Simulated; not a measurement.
# Single-point calculation, with input and output: KLuS$_{2}$

- system: KLuS$_{2}$ (R-3m, 4 atoms in the cell)
- method: DFT PBE, scalar-relativistic, plane waves, PAW, no spin polarisation

The structure was built on a prototype by a generator; it need not be a known phase.

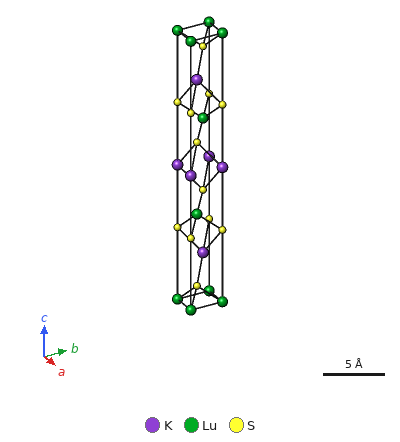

The input geometry (ball-and-stick view of the cell 3 times as large as that of the calculation, set on its symmetry axes, seen slightly off an axis).

## Results in brief

- outcome: converged
- space group (tolerance 0.01 Å): R-3m (166)
- electrons treated: 46
- free energy: −18081.6597 eV
- Fermi energy: 8.479 eV
- gap on the k-point mesh: 2.05 eV
- pressure: 1.94 GPa
- largest force (length of the vector): 0.056 eV/Å
- hardware: 4 threads of Intel Xeon (Sapphire Rapids), 64 GiB of memory available, shared host
- wall time: 2.8 s (CPU time 9.6 s)
- peak memory: 0.56 GiB

## The input
```yaml
crystal:
  lattice:
    - [1.9136552418, 1.104849369, 7.6696750551]
    - [-1.9136552418, 1.104849369, 7.6696750551]
    - [0.0, -2.209698738, 7.6696750551]
  atoms:
    - { symbol: K, position: [0.5, 0.5, 0.5] }
    - { symbol: Lu, position: [0.0, 0.0, 0.0] }
    - { symbol: S, position: [0.2671108574, 0.2671108574, 0.2671108574] }
    - { symbol: S, position: [0.7328891426, 0.7328891426, 0.7328891426] }
basis:
  ecutwfc: 420
kpoints:
  mp_grid: { grid: [9, 9, 9] }
hamiltonian:
  xc: pbe
scf:
  occupations: { method: gaussian, width: 0.05 }
output:
  forces: true
  stress: true
  eigenvalues: true
```

Run as:
```bash
dft run input.yaml --threads 4 --pin off --max-ram 10240MiB --backend cpu --events-out ev --progress --plain --runs-dir out
```

## The program's output
```
basis.fft_grid_basis auto: the FFT boxes are laid along the combinations [[1, 0, -1], [0, 1, -1], [0, 0, 1]] of the cell's own vectors, 3.827, 3.827 and 7.982 Å long. The dense box has 27×27×54 points. Along the cell's own vectors, as sized, it would have 54×54×54, 4.00 times as many. Of the 12 symmetry operations that the crystal satisfies within crystal.symmetry.tolerance (time reversal apart; of a slab, those that keep its plane) the dense box along the cell's own vectors carries 12, and the one as laid loses 8 of those. basis.fft_grid_basis: typed keeps the cell's own vectors: state it where this run's energies or levels are differenced outside the engine with another run's, or held beside a run that keeps those vectors.
Engine: dft, x86_64-unknown-linux-gnu
Pseudopotentials: kind: paw
Pseudopotential: K, paw, valence charge 9, recommended cutoff 420 eV (normal), K.paw
Pseudopotential: Lu, paw, valence charge 25, recommended cutoff 420 eV (normal), Lu.paw
Pseudopotential: S, paw, valence charge 6, recommended cutoff 420 eV (normal), S.paw
Functional definition: PBE
  parameter kappa = 0.804
  parameter beta = 0.06672455060314922
  exchange = pbe_x(kappa = kappa, mu = beta*pi^2/3)
  correlation = pbe_c(beta = beta)
Crystal: 4 atoms, lattice volume = 97.296 Å³
Basis set: ecut = 420 eV, 1921 PW (Γ), FFT grids on a1−a3, a2−a3, a3, exchange–correlation on 54×54×108 points (8 copies of the dense FFT grid, shifted against one another)
Bands: 28, of which v1, the nominal top of the filled ones, is band 23 counted from 1 (22 counted from 0)
Symmetry: 12 space group operations
Space group: R-3m (ITA 166), of the structure as read, at distance tolerance 4.6e-5 Å
k-points: 85 of 729
Non-local potential: K, projectors of the file, l = 0: 3, l = 1: 2, l = 2: 2
Non-local potential: Lu, projectors of the file, l = 0: 3, l = 1: 2, l = 2: 2, l = 3: 3
Non-local potential: S, projectors of the file, l = 0: 2, l = 1: 2, l = 2: 2
PAW form: soft (Blöchl's): semilocal exchange-correlation on the pseudo side does not see the compensation charge
PAW one-centre angular grid: K, 110 points (default); XC on 64 Gauss nodes
PAW one-centre angular grid: Lu, 590 points (default); XC on 64 Gauss nodes
PAW one-centre angular grid: S, 110 points (default); XC on 64 Gauss nodes
Initial density: superposition of atomic densities (neutral atoms: chi_scale 0, normalization atom), corrected by the library's trained network
Initial wavefunctions: pseudopotential atomic-orbital guess
Functional: x = pbe(κ = 0.804, μ = 0.2195149727645171), c = pbe(β = 0.06672455060314922)
SCF iter   1: F=—  HF=-18081.661304 eV  |F-HF|=—  |Δ(HF+E_count)|=         —  Δρ=6.55e-4  dr2=6.86e-4  ethr=1.77e-3  ⟨swp⟩=7.9  Hψ=12808  notcnv=0
preconditioner: auto → Resta (q_TF=auto, 2.408 Å⁻¹)  ε∞=5.9  [insulator: Δε(μ)=2.045 eV  Ē_g=10.215 eV  σ=0.050 eV  W_gap=1.00  n_scr=28 (ndim 8)  ℏωp=22.6 eV  f_vac=0.062  D(μ)=0.00/eV (n_scr^D=0)  ε∞_Penn≈5.9]
SCF iter   2: F=—  HF=-18081.659721 eV  |F-HF|=—  |Δ(HF+E_count)|=   1.58e-3  Δρ=3.40e-4  dr2=1.76e-4  ethr=1.49e-6  ⟨swp⟩=3.2  Hψ=7183  notcnv=0  defer=42
SCF iter   3: F=—  HF=-18081.659760 eV  |F-HF|=—  |Δ(HF+E_count)|=   3.91e-5  Δρ=1.94e-4  dr2=3.47e-5  ethr=3.83e-7  ⟨swp⟩=2.6  Hψ=5287  notcnv=0
automatic band count: iteration 3 solves 27 bands in place of 28: the levels show a gap, and the empty bands left out lie too high to hold charge; the band table lists the bands solved (type scf.n_extra_bands for more)
SCF iter   4: F=—  HF=-18081.659736 eV  |F-HF|=—  |Δ(HF+E_count)|=   2.36e-5  Δρ=7.42e-5  dr2=9.31e-6  ethr=7.55e-8  ⟨swp⟩=3.0  Hψ=4870  notcnv=0
SCF iter   5: F=—  HF=-18081.659733 eV  |F-HF|=—  |Δ(HF+E_count)|=   2.54e-6  Δρ=2.95e-5  dr2=1.51e-6  ethr=2.02e-8  ⟨swp⟩=2.1  Hψ=4276  notcnv=0
SCF iter   6: F=—  HF=-18081.659733 eV  |F-HF|=—  |Δ(HF+E_count)|=   9.54e-9  Δρ=9.89e-6  dr2=1.56e-7  ethr=3.28e-9  ⟨swp⟩=2.6  Hψ=3937  notcnv=0
SCF iter   7: F=-18081.659734 eV  HF=-18081.659734 eV  |F-HF|=3.19e-9  |Δ(HF+E_count)|=   5.51e-8  Δρ=2.75e-6  dr2=8.72e-9  ethr=2.17e-10  ⟨swp⟩=8.3  Hψ=14477  notcnv=0
SCF 1 converged in 7 iterations: F = -18081.659734 eV  dr2 = 8.72e-9
  greatest PAW one-centre occupation: 0.998 electrons in one spin orbital (limit 2), on the Lu atom at site 1 (counted from 0), in its partial waves of l = 0
SCF converged after 7 iterations
Free energy (F): -18081.659734 eV
Harris-Foulkes:  -18081.659734 eV  (|F-HF|=3.19e-9)
Internal energy: -18081.659734 eV  (E = F + TS)
E sigma→0 (E₀):  -18081.659734 eV
Fermi energy:    8.478736 eV
--- Per-component energies (eV) ---
  E_band       = -180.260165
  E_kinetic    = 890.051729
  E_local      = -9764.758968  (includes V_loc(G=0)·N_el)
  E_nonlocal   = 644.966694
  E_hartree    = 4168.407082
  E_xc         = -550.867864
  E_vxc        = -602.371467  (∫ρ·V_xc dr)
  E_paw        = -9356.154817  (= ΣΔE_a)
  E_vpaw       = 315.040004  (= ΣTr[D̂ρ^β])
  E_aug_tail   = 0.000033  (compensation charges beyond the density's cutoff)
  E_ewald      = -4113.303623
  E_smearing   = -0.000000  (= −TS)
  E_closure    = -0.000000  (closes the sum)
  Σ components = -18081.659734   (vs F -18081.659734, Δ=0.00e0)
--- Forces (eV/Å), atoms counted from 1 ---
  atom   1  K     -0.00000000    -0.00000000     0.00000000
  atom   2  Lu     0.00000000     0.00000000     0.00000000
  atom   3  S      0.00000000     0.00000000    -0.05566102
  atom   4  S      0.00000000    -0.00000000     0.05566102
  max |Σ_I F_I| component: 4.52e-31 eV/Å
--- Stress (GPa, compression-positive) ---
        3.835125       0.000000      -0.000000
        0.000000       3.835125       0.000000
       -0.000000       0.000000      -1.855276
  P = ⅓ Tr σ = 1.9383 GPa (19.383 kbar)
--- Band table (eV; the first three rows and the last of 85) ---
  k-point 0: bands = ["-47.5499", "-22.2093", "-18.2899", "-18.1965", "-18.1965", "-5.8255", "-5.5989", "-5.5989", "-4.5907", "-3.4445", "3.6484", "3.6603", "3.6603", "3.7074", "3.7078", "3.7339", "3.7339", "3.7527", "5.7882", "5.7882", "6.7182", "7.4533", "7.4533", "10.2469", "11.1761", "11.1761", "11.3579"]
  k-point 1: bands = ["-47.5493", "-22.2048", "-18.2854", "-18.2176", "-18.2011", "-5.8036", "-5.6585", "-5.6089", "-4.4699", "-3.4686", "3.6536", "3.6572", "3.6649", "3.6970", "3.7096", "3.7331", "3.7448", "3.8998", "5.5016", "5.8242", "6.7836", "6.8556", "7.2736", "10.4691", "10.9990", "11.4622", "11.8663"]
  k-point 2: bands = ["-47.5478", "-22.1933", "-18.2757", "-18.2687", "-18.2127", "-5.7965", "-5.7418", "-5.6341", "-4.1772", "-3.5188", "3.6462", "3.6742", "3.6762", "3.6930", "3.7148", "3.7276", "3.7316", "4.2679", "5.0625", "5.7231", "5.8900", "6.7579", "6.9216", "10.4388", "11.2185", "12.0824", "12.3722"]
  k-point 84: bands = ["-47.5493", "-22.2048", "-18.2853", "-18.2176", "-18.2011", "-5.8614", "-5.6544", "-5.6089", "-4.2129", "-3.6959", "3.6342", "3.6555", "3.6645", "3.7087", "3.7192", "3.7330", "3.7448", "4.2207", "5.2899", "5.8485", "6.4159", "6.8405", "7.2214", "10.8144", "11.4872", "11.5374", "11.8455"]
```

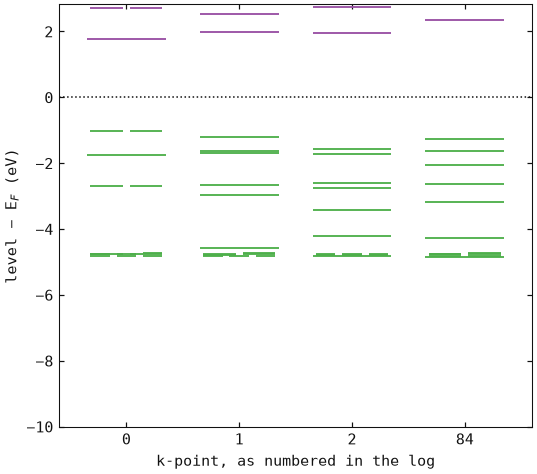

Kohn–Sham levels near the Fermi level (dotted) at the few k-points that the log prints; levels within 0.02 eV of each other stand side by side. Among these points the highest filled and lowest empty levels are 2.79 eV apart; the gap on the full mesh, 2.05 eV, has an edge at a point that isn't printed.
